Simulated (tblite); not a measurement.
**Run report: C$_{5}$H$_{6}$O$_{2}$Si, geometry relaxation**

System: C$_{5}$H$_{6}$O$_{2}$Si, SMILES O=COC1=C[SiH2]C=C1.
Method: GFN2-xTB geometry optimisation, gas phase (tblite 0.8.0).

It belongs to a series of runs on one base structure; here: H on C replaced by OCHO.

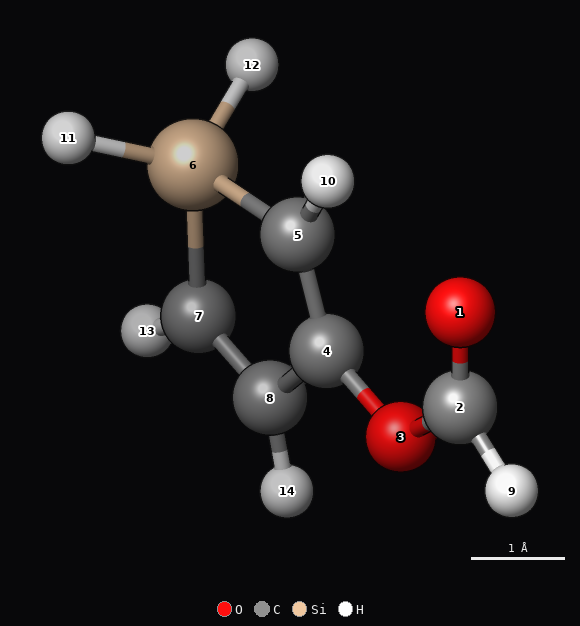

*The starting structure (ball-and-stick view, seen at a tilt; atoms are numbered from 1 in the order of the input).*

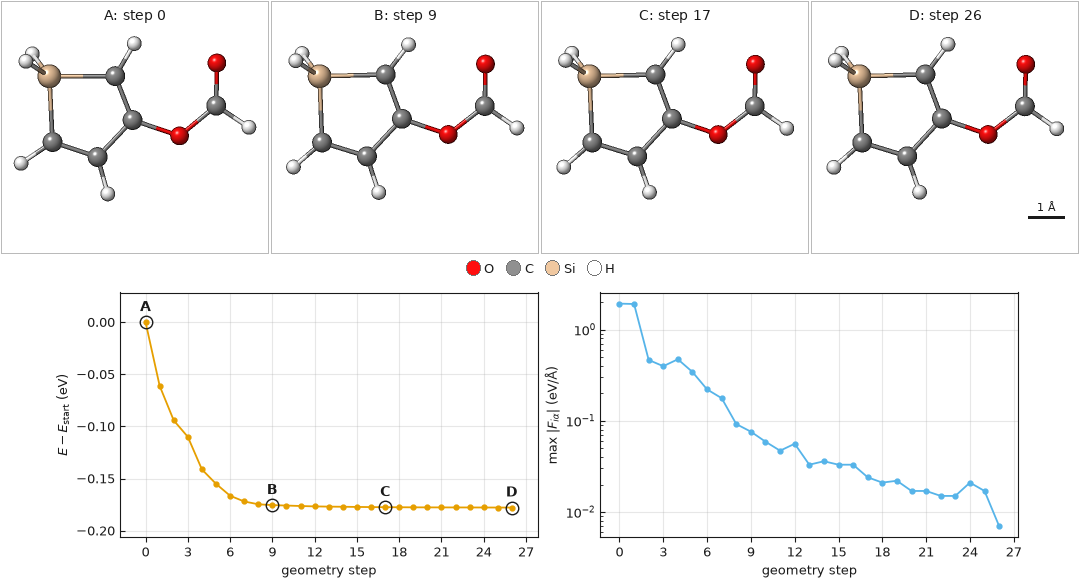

*Frames of the relaxation (ball-and-stick view, seen on its broad side) above the curves, on which the letters mark them (steps are counted from 0).*

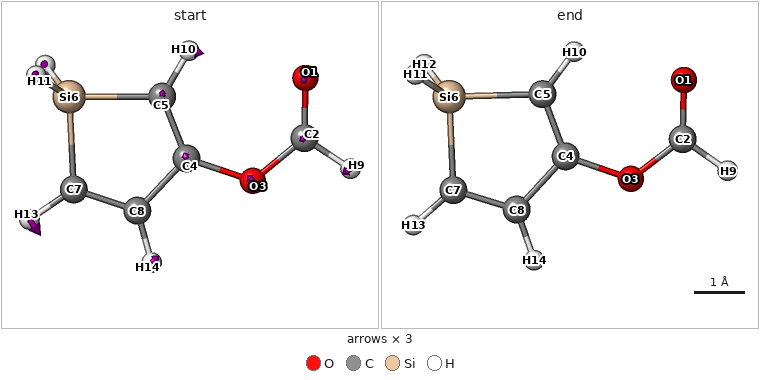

*Before (left) and after (right) the relaxation, at one scale (ball-and-stick view, seen on its broad side). The pink arrows give the displacements, magnified 3 times.*

H13 moves most after the best rigid fit: 0.14 Å. By element the largest moves are H 0.14 Å, O 0.06 Å, C 0.05 Å. Si stays in place. Among the contacts that change: C2–O3 1.355 → 1.322 Å, O1–C2 1.217 → 1.195 Å, Si6–H11 1.483 → 1.462 Å, O3–C4 1.410 → 1.390 Å. Among the angles that change: Si6–C5–H10 120.6° → 128.5°, Si6–C7–H13 121.5° → 128.8°, C8–C7–H13 127.6° → 121.9°. The energy falls by 0.178 eV in 26 geometry steps. Largest force component: 1.9 eV/Å at the start, 0.007 eV/Å at the end. (Atoms are counted from 1 in the order of the input.)

The input and output of the run follow.

**The input**
```
{"job": {"kind": "relax", "xc": "GFN2-xTB", "basis": "xTB"}, "charge": 0, "multiplicity": 1}
O      2.965500     1.037100     0.152800
C      2.834700    -0.144200    -0.107800
O      1.718100    -0.902100    -0.229800
C      0.425300    -0.354900    -0.098400
C      0.052900     0.899900     0.196300
Si    -1.818500     1.047200     0.259300
C     -1.899100    -0.785200    -0.132800
C     -0.660300    -1.304300    -0.263700
H      3.705700    -0.819800    -0.259000
H      0.675700     1.761000     0.363500
H     -2.314600     1.348300     1.623600
H     -2.370400     1.873500    -0.834300
H     -2.845700    -1.306200    -0.209100
H     -0.469900    -2.350700    -0.497700
```

The first line tells a small driver script what to run in tblite; the rest is the geometry in Å.

Launched with:
```bash
OMP_NUM_THREADS=1 python <driver script> task.json out
```

**What the program printed**
```
step      E/eV     max force
  0    -641.02729    2.068
  1    -641.08839    1.935
  2    -641.12153    0.477
  3    -641.13730    0.416
  4    -641.16857    0.518
  5    -641.18234    0.364
  6    -641.19380    0.234
  7    -641.19928    0.189
  8    -641.20196    0.102
  9    -641.20278    0.080
 10    -641.20318    0.059
 11    -641.20362    0.062
 12    -641.20399    0.059
 13    -641.20421    0.037
 14    -641.20435    0.039
 15    -641.20451    0.035
 16    -641.20466    0.034
 17    -641.20476    0.029
 18    -641.20483    0.023
 19    -641.20489    0.026
 20    -641.20494    0.019
 21    -641.20497    0.017
 22    -641.20499    0.016
 23    -641.20502    0.018
 24    -641.20505    0.024
 25    -641.20509    0.019
 26    -641.20511    0.008
```

**Trajectory as extended XYZ (Å, eV, eV/Å), 8 of the 27 frames kept, from step=0 to step=26**
```
14
Properties=species:S:1:pos:R:3:forces:R:3 step=0 energy=-641.02729
O     2.9655    1.0371    0.1528   -0.5710  -1.9280  -0.4850
C     2.8347   -0.1442   -0.1078   -0.3110   0.7580   0.3790
O     1.7181   -0.9021   -0.2298    0.4260   1.3810   0.1520
C     0.4253   -0.3549   -0.0984    0.5770   0.2710   0.2210
C     0.0529    0.8999    0.1963    0.1800   0.3760  -0.0080
Si   -1.8185    1.0472    0.2593   -0.0780   0.1120   0.1020
C    -1.8991   -0.7852   -0.1328    0.0910  -0.2650   0.0000
C    -0.6603   -1.3043   -0.2637   -1.1970  -0.3720  -0.1650
H     3.7057   -0.8198   -0.2590   -0.2750   0.1160  -0.0220
H     0.6757    1.7610    0.3635    0.4000  -0.3460  -0.0750
H    -2.3146    1.3483    1.6236    0.0800   0.0090  -0.3740
H    -2.3704    1.8735   -0.8343    0.0790  -0.0960   0.2830
H    -2.8457   -1.3062   -0.2091    0.4790  -0.3440  -0.1050
H    -0.4699   -2.3507   -0.4977    0.1200   0.3280   0.0960
14
Properties=species:S:1:pos:R:3:forces:R:3 step=4 energy=-641.16857
O     2.9348    1.0117    0.1429    0.0830   0.0190   0.0400
C     2.8250   -0.1538   -0.0964   -0.4730   0.2080  -0.0380
O     1.7025   -0.8527   -0.2278    0.0770  -0.2650   0.0010
C     0.4169   -0.3365   -0.0815    0.1340   0.2100  -0.0380
C     0.0549    0.9227    0.1943    0.1310   0.1860   0.0590
Si   -1.8115    1.0463    0.2619   -0.0510   0.0750  -0.0130
C    -1.9084   -0.7847   -0.1270    0.0100  -0.2620  -0.0580
C    -0.6781   -1.2941   -0.2690   -0.1490  -0.2640   0.0080
H     3.6835   -0.8247   -0.2631   -0.0620  -0.1250  -0.0020
H     0.7323    1.7381    0.3578    0.2100  -0.1020  -0.0320
H    -2.3117    1.3535    1.5948   -0.0610   0.0760   0.0760
H    -2.3659    1.8683   -0.8080   -0.0450   0.0740  -0.0040
H    -2.8169   -1.3568   -0.2231    0.1710  -0.1660  -0.0550
H    -0.4580   -2.3375   -0.4931    0.0240   0.3370   0.0570
14
Properties=species:S:1:pos:R:3:forces:R:3 step=7 energy=-641.19928
O     2.9240    1.0129    0.1442   -0.0050  -0.0360   0.0160
C     2.7972   -0.1506   -0.0969    0.0460  -0.0660  -0.0720
O     1.6851   -0.8562   -0.2271    0.0130  -0.0090   0.0400
C     0.4084   -0.3191   -0.0782    0.0490  -0.0640  -0.0770
C     0.0641    0.9453    0.1972    0.0510  -0.1050   0.0040
Si   -1.8090    1.0459    0.2614   -0.0460  -0.0050   0.0170
C    -1.9133   -0.7961   -0.1267    0.0050   0.0410  -0.0120
C    -0.6798   -1.2861   -0.2655    0.0740   0.0670   0.0580
H     3.6576   -0.8355   -0.2646   -0.1770   0.0600   0.0300
H     0.7882    1.7208    0.3525    0.0110   0.0520   0.0010
H    -2.3170    1.3646    1.5876   -0.0530   0.0490   0.1110
H    -2.3693    1.8744   -0.7952   -0.0620   0.0900  -0.0870
H    -2.7918   -1.4065   -0.2372   -0.0060  -0.0440  -0.0110
H    -0.4450   -2.3142   -0.4886    0.1000  -0.0310  -0.0190
14
Properties=species:S:1:pos:R:3:forces:R:3 step=11 energy=-641.20362
O     2.9218    1.0100    0.1450   -0.0030   0.0080  -0.0040
C     2.7945   -0.1523   -0.1003   -0.0380  -0.0060   0.0130
O     1.6847   -0.8602   -0.2253    0.0020  -0.0180  -0.0130
C     0.4116   -0.3210   -0.0823   -0.0110   0.0290   0.0250
C     0.0672    0.9419    0.1985   -0.0270   0.0240   0.0030
Si   -1.8124    1.0493    0.2631   -0.0010   0.0130  -0.0020
C    -1.9117   -0.7952   -0.1283    0.0420  -0.0280  -0.0070
C    -0.6758   -1.2847   -0.2623   -0.0340  -0.0220  -0.0160
H     3.6449   -0.8372   -0.2640    0.0370  -0.0470  -0.0150
H     0.7904    1.7217    0.3514   -0.0330  -0.0070  -0.0050
H    -2.3222    1.3708    1.5957   -0.0030   0.0160  -0.0170
H    -2.3748    1.8826   -0.7998    0.0000   0.0020   0.0280
H    -2.7869   -1.4138   -0.2393    0.0330   0.0130   0.0010
H    -0.4322   -2.3124   -0.4891    0.0350   0.0230   0.0070
14
Properties=species:S:1:pos:R:3:forces:R:3 step=15 energy=-641.20451
O     2.9193    1.0071    0.1440    0.0120  -0.0250  -0.0020
C     2.7922   -0.1558   -0.1000    0.0260  -0.0130  -0.0120
O     1.6821   -0.8616   -0.2261   -0.0070   0.0060   0.0080
C     0.4105   -0.3189   -0.0801    0.0070   0.0080  -0.0060
C     0.0640    0.9437    0.1992    0.0070  -0.0130  -0.0020
Si   -1.8143    1.0504    0.2637   -0.0080  -0.0270  -0.0010
C    -1.9081   -0.7960   -0.1291   -0.0150   0.0050   0.0020
C    -0.6735   -1.2850   -0.2633    0.0270   0.0200   0.0110
H     3.6435   -0.8436   -0.2658   -0.0160   0.0110   0.0040
H     0.7865    1.7225    0.3505   -0.0030   0.0330   0.0060
H    -2.3249    1.3763    1.5946   -0.0050   0.0060  -0.0100
H    -2.3770    1.8862   -0.7959   -0.0060   0.0040   0.0090
H    -2.7806   -1.4158   -0.2404   -0.0230  -0.0090  -0.0050
H    -0.4204   -2.3098   -0.4885    0.0040  -0.0080  -0.0030
14
Properties=species:S:1:pos:R:3:forces:R:3 step=19 energy=-641.20489
O     2.9219    1.0028    0.1434    0.0140   0.0110   0.0000
C     2.7936   -0.1595   -0.1015   -0.0040   0.0050   0.0070
O     1.6816   -0.8625   -0.2255    0.0080   0.0020  -0.0030
C     0.4118   -0.3166   -0.0798   -0.0030   0.0010   0.0030
C     0.0632    0.9452    0.1996    0.0020   0.0130   0.0000
Si   -1.8163    1.0471    0.2635    0.0080   0.0140   0.0000
C    -1.9075   -0.7980   -0.1295    0.0000  -0.0090   0.0000
C    -0.6709   -1.2839   -0.2625   -0.0210  -0.0080  -0.0020
H     3.6431   -0.8471   -0.2667    0.0110  -0.0220  -0.0070
H     0.7812    1.7291    0.3512   -0.0050   0.0030   0.0010
H    -2.3271    1.3798    1.5922   -0.0060  -0.0030   0.0030
H    -2.3792    1.8881   -0.7918   -0.0060  -0.0030  -0.0010
H    -2.7813   -1.4168   -0.2415    0.0060  -0.0110  -0.0040
H    -0.4148   -2.3084   -0.4883   -0.0050   0.0080   0.0020
14
Properties=species:S:1:pos:R:3:forces:R:3 step=22 energy=-641.20499
O     2.9245    1.0022    0.1431    0.0150  -0.0050   0.0000
C     2.7947   -0.1601   -0.1012    0.0020  -0.0020  -0.0030
O     1.6818   -0.8619   -0.2254   -0.0030   0.0040   0.0020
C     0.4117   -0.3156   -0.0795   -0.0010   0.0010   0.0030
C     0.0635    0.9465    0.1996   -0.0060  -0.0020  -0.0010
Si   -1.8160    1.0475    0.2635   -0.0090  -0.0020   0.0000
C    -1.9084   -0.7988   -0.1295    0.0040   0.0060   0.0010
C    -0.6714   -1.2836   -0.2621    0.0060   0.0060  -0.0010
H     3.6432   -0.8503   -0.2676   -0.0050   0.0010   0.0010
H     0.7799    1.7318    0.3517    0.0000  -0.0060  -0.0010
H    -2.3287    1.3803    1.5916   -0.0030  -0.0050   0.0020
H    -2.3808    1.8884   -0.7907   -0.0040  -0.0030  -0.0040
H    -2.7811   -1.4194   -0.2426    0.0110   0.0030   0.0000
H    -0.4137   -2.3076   -0.4881   -0.0060   0.0030   0.0020
14
Properties=species:S:1:pos:R:3:forces:R:3 step=26 energy=-641.20511
O     2.9316    1.0003    0.1427   -0.0050  -0.0030   0.0000
C     2.7966   -0.1614   -0.1016    0.0060  -0.0010  -0.0010
O     1.6816   -0.8600   -0.2247    0.0000   0.0030   0.0030
C     0.4116   -0.3139   -0.0785    0.0020   0.0060  -0.0040
C     0.0619    0.9480    0.1995   -0.0010   0.0010   0.0030
Si   -1.8181    1.0478    0.2635   -0.0020   0.0000   0.0010
C    -1.9080   -0.7981   -0.1293    0.0000   0.0020  -0.0020
C    -0.6708   -1.2819   -0.2618    0.0070   0.0010   0.0030
H     3.6425   -0.8544   -0.2687   -0.0030  -0.0030   0.0000
H     0.7780    1.7333    0.3519    0.0050   0.0010  -0.0010
H    -2.3313    1.3793    1.5918   -0.0010  -0.0040   0.0010
H    -2.3839    1.8879   -0.7909   -0.0030  -0.0020  -0.0030
H    -2.7782   -1.4214   -0.2436   -0.0070   0.0040   0.0020
H    -0.4142   -2.3059   -0.4874    0.0030  -0.0060  -0.0010
```

**Summary**

| quantity | value |
| --- | --- |
| outcome | converged |
| total energy | −641.2051 eV |
| hardware | 1 CPU thread, shared host |
| wall time | 0.51 s |
| peak memory | 0.18 GiB |

Hardware used: one thread of Intel Xeon at 2.5 GHz. The machine was shared with other jobs.
